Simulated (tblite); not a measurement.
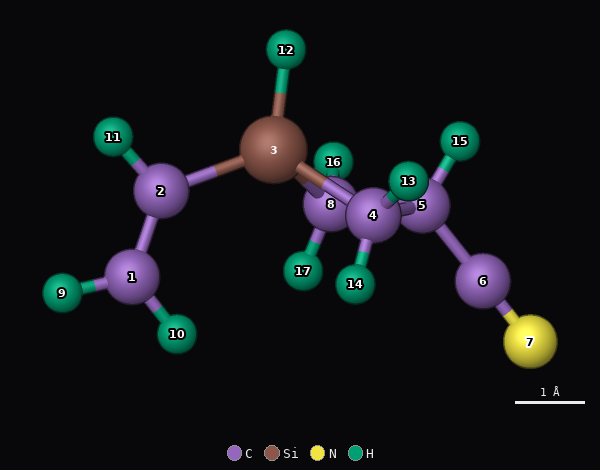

Fig. 1: The starting structure (ball-and-stick view, seen at a tilt; atoms are numbered from 1 in the order of the input).

**C6H9NSi: geometry relaxation (part 1 of 2)**

The run: geometry relaxation of C6H9NSi. Method and program: GFN2-xTB geometry optimisation, gas phase (tblite 0.8.0).

It belongs to a series of runs on one base structure; here: H on Si replaced by vinyl.

The program's output
```
step      E/eV     max force
  0    -597.58634    2.337
  1    -597.68047    4.167
  2    -597.68742    3.412
  3    -597.78424    0.641
  4    -597.81293    0.475
  5    -597.84823    0.979
  6    -597.86926    0.496
  7    -597.88345    0.420
  8    -597.89548    0.367
  9    -597.90240    0.310
 10    -597.90680    0.162
 11    -597.90981    0.192
 12    -597.91198    0.186
 13    -597.91345    0.152
 14    -597.91479    0.117
 15    -597.91633    0.219
 16    -597.91804    0.244
 17    -597.91983    0.198
 18    -597.92170    0.179
 19    -597.92368    0.238
 20    -597.92573    0.257
 21    -597.92766    0.184
 22    -597.92944    0.112
 23    -597.93130    0.138
 24    -597.93337    0.214
 25    -597.93514    0.183
 26    -597.93640    0.078
 27    -597.93754    0.073
 28    -597.93912    0.162
 29    -597.94144    0.214
 30    -597.94405    0.170
 31    -597.94605    0.089
 32    -597.94716    0.064
 33    -597.94768    0.072
 34    -597.94796    0.070
 35    -597.94815    0.036
 36    -597.94833    0.050
 37    -597.94858    0.092
 38    -597.94907    0.123
 39    -597.94985    0.160
 40    -597.95063    0.121
 41    -597.95130    0.073
 42    -597.95199    0.082
 43    -597.95297    0.148
 44    -597.95435    0.223
 45    -597.95588    0.223
 46    -597.95711    0.154
 47    -597.95814    0.082
 48    -597.95940    0.106
 49    -597.96110    0.111
 50    -597.96285    0.111
 51    -597.96414    0.219
 52    -597.96259    0.506
 53    -597.96599    0.095
 54    -597.96681    0.082
 55    -597.96869    0.067
 56    -597.96902    0.084
 57    -597.96988    0.208
 58    -597.97050    0.128
 59    -597.97203    0.108
 60    -597.97324    0.095
 61    -597.97407    0.098
 62    -597.97425    0.146
 63    -597.97469    0.060
 64    -597.97494    0.085
 65    -597.97517    0.054
 66    -597.97522    0.043
 67    -597.97531    0.018
 68    -597.97541    0.025
 69    -597.97556    0.034
 70    -597.97572    0.031
 71    -597.97587    0.031
 72    -597.97600    0.029
 73    -597.97613    0.023
 74    -597.97619    0.139
 75    -597.97631    0.038
 76    -597.97637    0.020
 77    -597.97646    0.016
 78    -597.97652    0.040
 79    -597.97660    0.059
 80    -597.97669    0.051
 81    -597.97684    0.032
 82    -597.97707    0.042
 83    -597.97739    0.064
 84    -597.97581    0.499
 85    -597.97786    0.052
 86    -597.97811    0.098
 87    -597.97852    0.096
 88    -597.97878    0.119
 89    -597.97936    0.075
 90    -597.97941    0.197
 91    -597.97984    0.030
 92    -597.98001    0.035
 93    -597.98018    0.056
 94    -597.98027    0.021
 95    -597.98034    0.019
 96    -597.98044    0.015
 97    -597.98047    0.015
 98    -597.98049    0.010
```

Trajectory as extended XYZ (Å, eV, eV/Å), 13 of the 99 frames kept, from step=0 to step=98
```
17
Properties=species:S:1:pos:R:3:forces:R:3 step=0 energy=-597.58634
C     2.5697    1.0291    0.0412   -0.2820  -0.1610   0.0160
C     2.2008   -0.2270    0.2990    2.2300   0.6540   0.2490
Si    0.5502   -0.9416    0.2173   -1.2230  -0.6200   0.0200
C    -0.8704    0.1061    0.9156   -0.6580  -1.0240   1.0290
C    -1.7354   -0.3224   -0.3163    0.5890   1.6500  -0.5710
C    -2.7078    0.6800   -0.7456   -0.6090   0.5430  -0.2110
N    -3.4732    1.4834   -1.0812    1.2690  -1.2500   0.5230
C    -0.4948   -0.4680   -1.2872   -0.6840  -0.8320  -0.1070
H     3.6037    1.3403    0.1355   -0.2350   0.0570  -0.0600
H     1.8464    1.7912   -0.2677    0.4050  -0.3850   0.1430
H     2.9693   -0.9380    0.6163   -0.0230   0.3540  -0.1230
H     0.4433   -2.3771    0.5703    0.0910   0.2750  -0.0530
H    -1.2631   -0.2368    1.8988   -0.0560   0.4820  -0.6230
H    -0.6238    1.1641    0.9826   -0.3690  -0.0880  -0.1940
H    -2.2479   -1.2763   -0.1580    0.2050   0.1910  -0.0110
H    -0.6056   -1.2524   -2.0372   -0.2310   0.3010  -0.1670
H    -0.1684    0.4575   -1.7679   -0.4170  -0.1470   0.1380
17
Properties=species:S:1:pos:R:3:forces:R:3 step=8 energy=-597.89548
C     2.5968    1.0220    0.0511    0.0730   0.0330   0.0000
C     2.2822   -0.2356    0.3233    0.0050   0.0570  -0.0280
Si    0.5565   -0.9475    0.2219    0.0950   0.0200   0.0270
C    -0.8949    0.0605    0.9490   -0.0110   0.1080  -0.1030
C    -1.6992   -0.2756   -0.3255   -0.1100  -0.1970   0.0150
C    -2.6666    0.6952   -0.7384   -0.2300   0.2590  -0.1220
N    -3.4504    1.4637   -1.0731    0.2800  -0.1640   0.0980
C    -0.5215   -0.5206   -1.2952   -0.0680   0.1320   0.0060
H     3.6100    1.3863    0.1231    0.0160   0.0130  -0.0020
H     1.8663    1.7537   -0.2578   -0.0250  -0.0730   0.0220
H     3.0616   -0.9172    0.6222    0.1280  -0.0320   0.0400
H     0.4635   -2.3671    0.5718    0.0730  -0.0330   0.0230
H    -1.3654   -0.2031    1.8928   -0.0610  -0.0600  -0.0980
H    -0.6865    1.1285    0.9680    0.0390   0.0490   0.0850
H    -2.2216   -1.2188   -0.1700   -0.1880  -0.1400   0.0140
H    -0.7018   -1.2363   -2.0945   -0.0940   0.0080   0.1120
H    -0.2360    0.4237   -1.7533    0.0770   0.0190  -0.0890
17
Properties=species:S:1:pos:R:3:forces:R:3 step=16 energy=-597.91804
C     2.6172    1.0214    0.0537   -0.0010   0.0250  -0.0030
C     2.3098   -0.2382    0.3266   -0.0270   0.0520  -0.0120
Si    0.5679   -0.9329    0.2195    0.0510   0.0060   0.0160
C    -0.9087    0.0567    0.9401    0.0010   0.0170   0.0010
C    -1.7192   -0.2871   -0.3268   -0.0280  -0.0560   0.0000
C    -2.6743    0.6952   -0.7417   -0.0070   0.2370  -0.0560
N    -3.4176    1.5011   -1.0752    0.0780  -0.0720   0.0300
C    -0.5375   -0.5210   -1.2915   -0.0250   0.0070  -0.0230
H     3.6241    1.4060    0.1197   -0.0240  -0.0230   0.0030
H     1.8649    1.7314   -0.2503    0.0140   0.0240  -0.0080
H     3.1007   -0.9097    0.6295   -0.0220  -0.0390   0.0020
H     0.5077   -2.3539    0.5773    0.0370  -0.0160   0.0110
H    -1.3930   -0.2259    1.8686    0.0030  -0.0480   0.0640
H    -0.7037    1.1258    0.9815   -0.0340   0.0140   0.0210
H    -2.2597   -1.2248   -0.1731   -0.0140  -0.0610   0.0090
H    -0.7390   -1.2459   -2.0732    0.0250  -0.0660  -0.0230
H    -0.2466    0.4139   -1.7693   -0.0260  -0.0020  -0.0330
17
Properties=species:S:1:pos:R:3:forces:R:3 step=24 energy=-597.93337
C     2.6298    1.0377    0.0529    0.0020   0.0190  -0.0100
C     2.3123   -0.2195    0.3241   -0.0440   0.0600  -0.0310
Si    0.5689   -0.9105    0.2136    0.0900  -0.0200   0.0220
C    -0.9323    0.0331    0.9452    0.0690   0.0130   0.0330
C    -1.7402   -0.2945   -0.3287    0.0260  -0.0520  -0.0010
C    -2.6343    0.7427   -0.7456   -0.1720   0.1110  -0.0620
N    -3.3417    1.5798   -1.0805    0.1260  -0.0570   0.0380
C    -0.5609   -0.5474   -1.2936    0.0600   0.0000  -0.0210
H     3.6393    1.4171    0.1198   -0.0440  -0.0270   0.0030
H     1.8793    1.7498   -0.2537    0.0470   0.0170   0.0070
H     3.0906   -0.9080    0.6270   -0.0160   0.0420  -0.0090
H     0.5983   -2.3308    0.5889   -0.0660   0.0030  -0.0140
H    -1.3895   -0.2947    1.8724   -0.0700  -0.0560   0.0380
H    -0.7718    1.1077    1.0218    0.0380   0.0100   0.0180
H    -2.3134   -1.2141   -0.1865   -0.0370  -0.0070   0.0000
H    -0.7408   -1.3088   -2.0459   -0.0540  -0.0560  -0.0020
H    -0.3006    0.3724   -1.8159    0.0430   0.0000  -0.0080
17
Properties=species:S:1:pos:R:3:forces:R:3 step=33 energy=-597.94768
C     2.6367    1.0845    0.0409   -0.0070  -0.0140   0.0080
C     2.2961   -0.1684    0.3057   -0.0210   0.0100   0.0010
Si    0.5687   -0.9034    0.2113    0.0430  -0.0150   0.0150
C    -0.9538   -0.0116    0.9636    0.0330   0.0020  -0.0140
C    -1.7515   -0.3011   -0.3298    0.0000  -0.0080  -0.0040
C    -2.5817    0.7880   -0.7491   -0.0330   0.0620  -0.0160
N    -3.2088    1.6863   -1.0827    0.0200  -0.0150   0.0030
C    -0.5785   -0.5969   -1.2944    0.0140   0.0070   0.0150
H     3.6587    1.4253    0.1236   -0.0470   0.0250  -0.0170
H     1.9175    1.8274   -0.2678    0.0050  -0.0440   0.0090
H     3.0740   -0.8566    0.6120   -0.0070   0.0190  -0.0100
H     0.6191   -2.3219    0.5896   -0.0070  -0.0140   0.0000
H    -1.4219   -0.3976    1.8654    0.0090  -0.0100  -0.0070
H    -0.8115    1.0599    1.0987    0.0060  -0.0040   0.0030
H    -2.3717   -1.1918   -0.2019   -0.0190   0.0050  -0.0060
H    -0.7799   -1.4002   -1.9985    0.0070   0.0000   0.0130
H    -0.3184    0.2901   -1.8711    0.0050  -0.0090   0.0040
17
Properties=species:S:1:pos:R:3:forces:R:3 step=41 energy=-597.95130
C     2.6169    1.0985    0.0373   -0.0320  -0.0210  -0.0190
C     2.2941   -0.1582    0.3090   -0.0180  -0.0190  -0.0290
Si    0.5748   -0.9209    0.2178    0.0020   0.0160  -0.0140
C    -0.9501   -0.0301    0.9674    0.0000  -0.0100   0.0040
C    -1.7495   -0.2888   -0.3316    0.0110  -0.0160  -0.0110
C    -2.5487    0.8255   -0.7514    0.0530  -0.0180  -0.0030
N    -3.1575    1.7340   -1.0893   -0.0020   0.0340  -0.0040
C    -0.5775   -0.6164   -1.2876    0.0180  -0.0010   0.0040
H     3.6320    1.4633    0.1066   -0.0450  -0.0330   0.0070
H     1.8856    1.8273   -0.2741   -0.0320  -0.0250   0.0170
H     3.0837   -0.8371    0.6067   -0.0080   0.0240   0.0120
H     0.6193   -2.3447    0.5925    0.0250   0.0680  -0.0110
H    -1.4185   -0.4433    1.8563   -0.0160   0.0290   0.0260
H    -0.8103    1.0381    1.1270    0.0180  -0.0110   0.0300
H    -2.4054   -1.1555   -0.2173    0.0110  -0.0230   0.0190
H    -0.7850   -1.4358   -1.9712   -0.0090   0.0240  -0.0130
H    -0.3112    0.2560   -1.8827    0.0250  -0.0170  -0.0150
17
Properties=species:S:1:pos:R:3:forces:R:3 step=49 energy=-597.96110
C     2.5204    1.1226    0.0114   -0.0210   0.0190   0.0040
C     2.2758   -0.1470    0.2968   -0.0220  -0.0190   0.0330
Si    0.5817   -0.9574    0.2281   -0.0400  -0.0860  -0.0260
C    -0.9432   -0.0803    0.9899   -0.0190   0.0020  -0.0100
C    -1.7295   -0.2562   -0.3345    0.0210  -0.0020  -0.0400
C    -2.4276    0.9224   -0.7607    0.0770  -0.0560   0.0580
N    -2.9687    1.8722   -1.0987   -0.0030   0.0810  -0.0280
C    -0.5710   -0.6669   -1.2799    0.0520  -0.0170   0.0240
H     3.5113    1.5446    0.0640    0.0180   0.0300   0.0010
H     1.7362    1.7983   -0.2851   -0.0280   0.0450  -0.0370
H     3.1048   -0.7719    0.6005   -0.0150  -0.0460  -0.0170
H     0.6610   -2.3761    0.6018    0.0260   0.0090   0.0100
H    -1.4301   -0.5390    1.8471   -0.0210   0.0020  -0.0180
H    -0.7876    0.9696    1.2311   -0.0060   0.0300  -0.0360
H    -2.4669   -1.0592   -0.2486    0.0550  -0.0450   0.0230
H    -0.8091   -1.5159   -1.9177   -0.0260   0.0440   0.0210
H    -0.2644    0.1521   -1.9301   -0.0480   0.0090   0.0390
17
Properties=species:S:1:pos:R:3:forces:R:3 step=57 energy=-597.96988
C     2.3951    1.1470   -0.0132    0.0030   0.0020  -0.0050
C     2.2353   -0.1329    0.2901   -0.0060  -0.0100  -0.0110
Si    0.5828   -1.0237    0.2460    0.0050  -0.0220  -0.0300
C    -0.9289   -0.1261    1.0083   -0.0440   0.0030  -0.0140
C    -1.6929   -0.2256   -0.3355   -0.0370  -0.0160  -0.0340
C    -2.2839    1.0111   -0.7597   -0.0520   0.1160  -0.0220
N    -2.7319    2.0101   -1.0998    0.1110  -0.1640   0.0630
C    -0.5553   -0.7139   -1.2674   -0.0030  -0.0100   0.0040
H     3.3558    1.6362    0.0188    0.0250   0.0050   0.0020
H     1.5658    1.7684   -0.3114   -0.0070   0.0020   0.0060
H     3.0992   -0.7168    0.5790    0.0090   0.0310   0.0040
H     0.7122   -2.4358    0.6248   -0.0060   0.0180   0.0010
H    -1.4595   -0.6118    1.8228    0.0130   0.0190   0.0420
H    -0.7508    0.9073    1.3020    0.0040  -0.0060  -0.0210
H    -2.4810   -0.9806   -0.2706   -0.0310   0.0250  -0.0070
H    -0.8501   -1.5692   -1.8712    0.0260   0.0250  -0.0220
H    -0.2189    0.0684   -1.9476   -0.0100  -0.0190   0.0440
```

The GFN2-xTB geometry optimisation behind this (17 atoms in its input) needed 1.2 s of wall time on one thread of Arm Neoverse N1, with a peak memory of 0.18 GiB. The host was shared, so the time is rough.
